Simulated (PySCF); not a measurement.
# Frequency calculation, with input and output: BH3O3

- system: BH3O3
- method: HF/6-31G**, RHF (PySCF 2.14.0)

The geometry was optimised with HF/6-31G** saddle symmetrised.

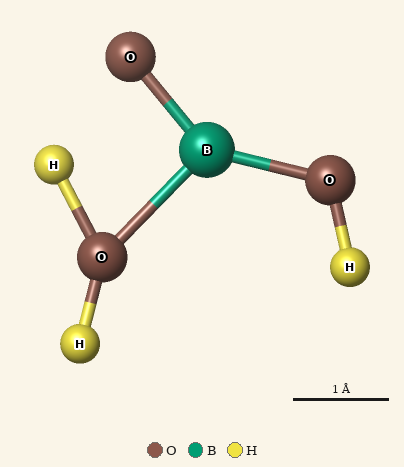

Figure 1. The structure as given in the input (ball-and-stick view, seen on its broad side).

Input (input.py):
```python
from pyscf import gto, symm
from pyscf import df
from pyscf.hessian import thermo

molecule = gto.Mole()
molecule.atom = 'input.xyz'
molecule.charge = 0
molecule.verbose = 3
molecule.cart = True
molecule.max_memory = 1860
molecule.basis = '6-31g**'
molecule.build()

myscf = molecule.RHF()
myscf = myscf.density_fit(auxbasis=df.aug_etb(molecule, beta=2.0))
myscf.kernel()

e_tot = myscf.e_tot
print('Final energy', e_tot)
hess = myscf.Hessian().kernel()
modes = thermo.harmonic_analysis(molecule, hess)
thermo.dump_normal_mode(molecule, modes)
symm.geom.TOLERANCE = 1e-3  # for the symmetry number
th = thermo.thermo(myscf, modes['freq_au'], 298.15, 101325)
thermo.dump_thermo(molecule, th)
```

File input.xyz:
```
7
BH3O3
O     -1.191771     0.875595     0.159797
B     -0.119618     0.075246     0.210914
O      0.648335    -0.548301     1.006511
O      0.603705    -0.375454    -1.118614
H     -1.477805     1.143768    -0.694785
H      1.135890    -0.827264    -0.266747
H      0.668276    -0.359138    -2.057792
```

Launch command:
```bash
OMP_NUM_THREADS=1 python input.py
```

What the program printed:
```
converged SCF energy = -251.07666364327
Final energy -251.0766636432695
Mode                                 0                   1                   2
Irrep
Freq [cm^-1]                    -1735.1355           -574.2338            342.6848
Reduced mass [au]                   1.1068              1.1563              1.1068
Force const [Dyne/A]               -1.9633             -0.2246              0.0766
Char temp [K]                       0.0000              0.0000            493.0472
Normal mode                   x     y     z       x     y     z       x     y     z
       0   O                -0.00  0.00 -0.01   -0.00 -0.01 -0.00    0.04  0.05  0.00
       1   B                 0.01 -0.01  0.08   -0.01 -0.01 -0.00    0.00  0.01  0.00
       2   O                -0.03  0.02  0.03   -0.01 -0.01 -0.00   -0.02 -0.03 -0.00
       3   O                 0.01 -0.01 -0.01    0.05  0.07  0.00    0.01  0.02  0.00
       4   H                -0.01  0.01 -0.00    0.05  0.07  0.00   -0.56 -0.76 -0.05
       5   H                 0.10 -0.01 -0.93   -0.09 -0.13 -0.01   -0.01 -0.02 -0.00
       6   H                 0.12 -0.09 -0.01   -0.54 -0.73 -0.05   -0.03 -0.04 -0.00
Mode                                 3                   4                   5
Irrep
Freq [cm^-1]                      411.0147            575.2677            605.5391
Reduced mass [au]                   3.8608              5.2993              4.0854
Force const [Dyne/A]                0.3843              1.0333              0.8826
Char temp [K]                     591.3586            827.6822            871.2359
Normal mode                   x     y     z       x     y     z       x     y     z
       0   O                 0.04 -0.02 -0.12    0.05  0.06  0.00    0.07 -0.06  0.03
       1   B                 0.03 -0.03  0.05   -0.16 -0.21 -0.01    0.08 -0.05 -0.18
       2   O                 0.05 -0.04  0.04    0.03  0.04  0.00   -0.08  0.06  0.05
       3   O                -0.11  0.08  0.06    0.01  0.02  0.00   -0.02  0.02  0.04
       4   H                 0.19 -0.13 -0.20    0.02  0.03  0.00   -0.18  0.12  0.18
       5   H                -0.01  0.01 -0.05    0.20  0.27  0.02    0.07 -0.05 -0.13
       6   H                -0.26  0.19  0.05   -0.00  0.00  0.00   -0.23  0.17  0.03
Mode                                 6                   7                   8
Irrep
Freq [cm^-1]                      793.8281            985.4140           1061.6872
Reduced mass [au]                   4.3609              1.6480              1.3919
Force const [Dyne/A]                1.6191              0.9428              0.9244
Char temp [K]                    1142.1419           1417.7913           1527.5315
Normal mode                   x     y     z       x     y     z       x     y     z
       0   O                -0.07  0.05 -0.02   -0.05  0.04 -0.01   -0.01  0.01 -0.07
       1   B                -0.00  0.01 -0.05    0.01 -0.01  0.04    0.01 -0.01  0.01
       2   O                 0.06 -0.04 -0.10    0.01 -0.01  0.07    0.06 -0.05  0.07
       3   O                 0.03 -0.03  0.16    0.07 -0.05 -0.08   -0.03  0.02 -0.03
       4   H                -0.20  0.15  0.05   -0.06  0.05 -0.00   -0.61  0.43  0.28
       5   H                 0.14 -0.09 -0.16    0.09 -0.06 -0.02   -0.06  0.03  0.06
       6   H                -0.16  0.11  0.14   -0.59  0.45 -0.12    0.20 -0.14 -0.02
Mode                                 9                  10                  11
Irrep
Freq [cm^-1]                     1095.3815           1189.3230           1896.2771
Reduced mass [au]                   1.1611              4.4073              8.6370
Force const [Dyne/A]                0.8208              3.6730             18.2985
Char temp [K]                    1576.0101           1711.1710           2728.3205
Normal mode                   x     y     z       x     y     z       x     y     z
       0   O                 0.00  0.01  0.00    0.11 -0.08 -0.03    0.04 -0.03  0.01
       1   B                -0.05 -0.06 -0.00   -0.09  0.06  0.13   -0.18  0.14 -0.11
       2   O                 0.03  0.05  0.00   -0.05  0.04 -0.09    0.06 -0.05  0.07
       3   O                 0.02  0.03  0.00    0.02 -0.02  0.02    0.01 -0.01  0.00
       4   H                 0.00 -0.01 -0.00   -0.21  0.15  0.17    0.08 -0.06 -0.01
       5   H                -0.53 -0.72 -0.05   -0.04  0.02  0.06    0.04 -0.02 -0.14
       6   H                 0.12  0.17  0.01   -0.20  0.15  0.01   -0.02  0.02 -0.00
Mode                                12                  13                  14
Irrep
Freq [cm^-1]                     2500.5257           4212.7004           4246.2349
Reduced mass [au]                   1.0550              1.0693              1.0673
Force const [Dyne/A]                3.8865             11.1804             11.3378
Char temp [K]                    3597.6997           6061.1380           6109.3866
Normal mode                   x     y     z       x     y     z       x     y     z
       0   O                 0.00 -0.00 -0.00    0.00 -0.00  0.00   -0.02  0.02 -0.05
       1   B                -0.02  0.01  0.03   -0.00  0.00  0.00    0.00 -0.00 -0.00
       2   O                -0.01  0.01 -0.00   -0.00  0.00  0.00    0.00 -0.00  0.00
       3   O                -0.03  0.02 -0.02    0.00  0.00 -0.06    0.00 -0.00 -0.00
       4   H                -0.01  0.01  0.01   -0.02  0.02 -0.07    0.31 -0.28  0.87
       5   H                 0.76 -0.58  0.14    0.02 -0.02 -0.00    0.00 -0.00  0.00
       6   H                 0.09 -0.06 -0.04   -0.07 -0.02  0.96   -0.00 -0.00  0.07
temperature 298.1500 [K]
pressure 101325.00 [Pa]
Rotational constants [GHz] 12.22733 8.21368 4.91323
Symmetry number 1
Zero-point energy (ZPE) 0.04537 [Eh]   119123.405 [J/mol]
                           tot       elec      trans        rot        vib
Entropy [J/mol/K]       275.421      0.000    160.184    100.382     14.856
Cv [J/mol/K]             54.337      0.000     12.472     12.472     29.394
Cp [J/mol/K]             62.652      0.000     20.786     12.472     29.394
Internal energy [J/mol]                      3718.434   3718.434 122251.166
Internal energy [Eh]   -251.02727  -251.07666
Enthalpy [J/mol]                             6197.391   3718.434 122251.166
Enthalpy [Eh]          -251.02632
Gibbs free energy [J/mol]                  -41561.505 -26210.312 117821.956
Gibbs free energy [Eh] -251.05760
```

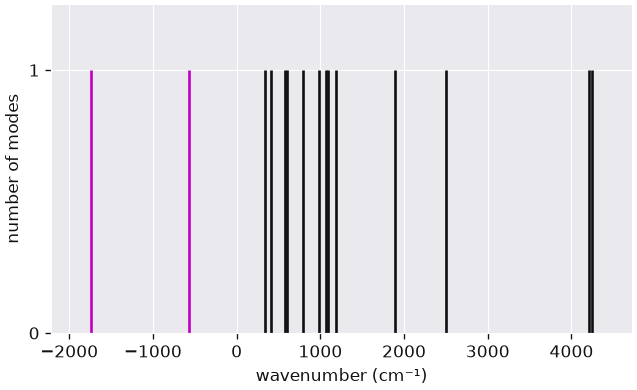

Figure 2. Harmonic vibrational wavenumbers from the force constants; neighbouring modes closer than 27 cm⁻¹ are counted in one stick, and imaginary ones are drawn at negative wavenumbers. 15 modes from 1735i to 4246 cm⁻¹, 2 imaginary beyond 8i (1735i, 574i cm⁻¹): not a minimum.

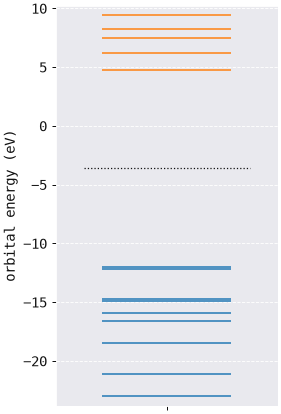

Figure 3. Orbital energies near the frontier; the dotted line parts filled from empty levels, and levels within 0.02 eV of each other stand side by side. Highest filled −11.99 eV, lowest empty 4.78 eV, 16.77 eV apart.

Key numbers:

| quantity | value |
| --- | --- |
| outcome | converged |
| total energy | −251.076664 hartree |
| basis functions | 75 |
| HOMO | −11.99 eV |
| LUMO | 4.78 eV |
| zero-point energy | 0.045372 hartree |
| dipole moment | 6.03 D |
| wavenumbers, lowest and highest | 1735i and 4246 cm⁻¹ |
| hardware | 1 thread of Intel Xeon @ 2.50GHz (Skylake/Cascade Lake), 189 GiB of memory available, shared host |
| wall time | 44 s |
| peak memory | 0.57 GiB |
